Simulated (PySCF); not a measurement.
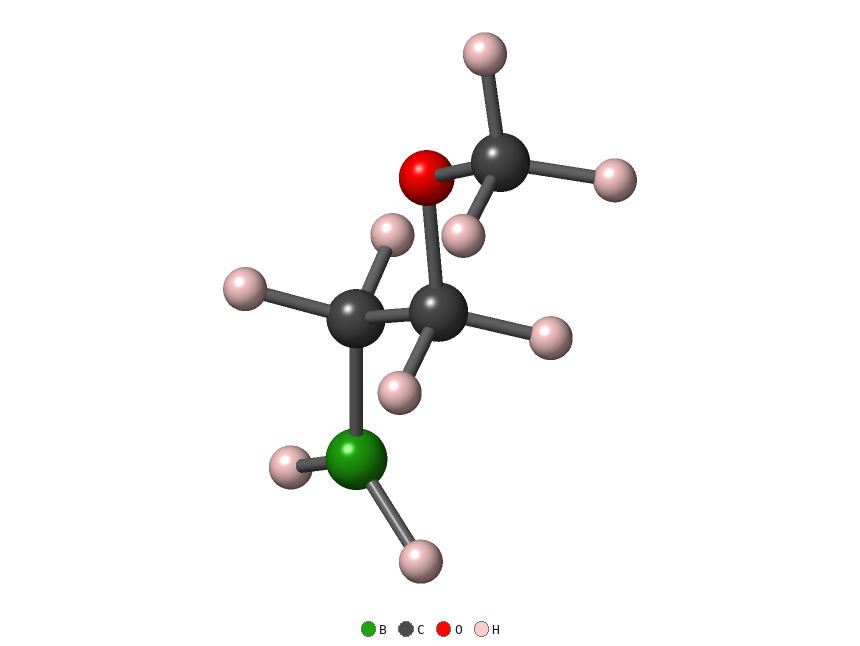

The picture comes from a calculation with PySCF.

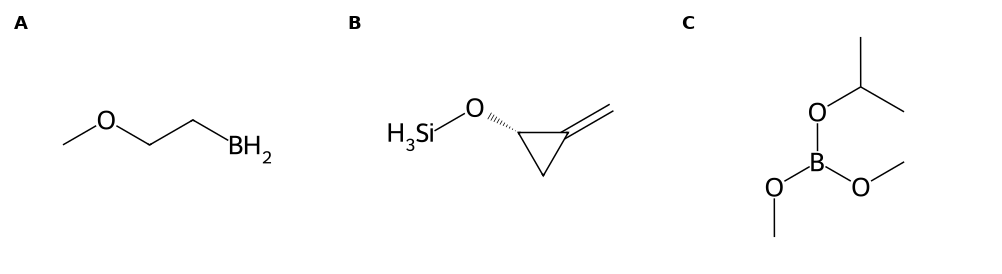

> The first picture shows one of the molecules drawn in the second. Which?

A, `BCCOC`.

Run times: 3 timed runs behind this (inputs of 14 to 22 atoms) took 50 s to 3.2 min of wall time each, on one thread of Arm Neoverse N1. The hosts were shared, so the times are rough.
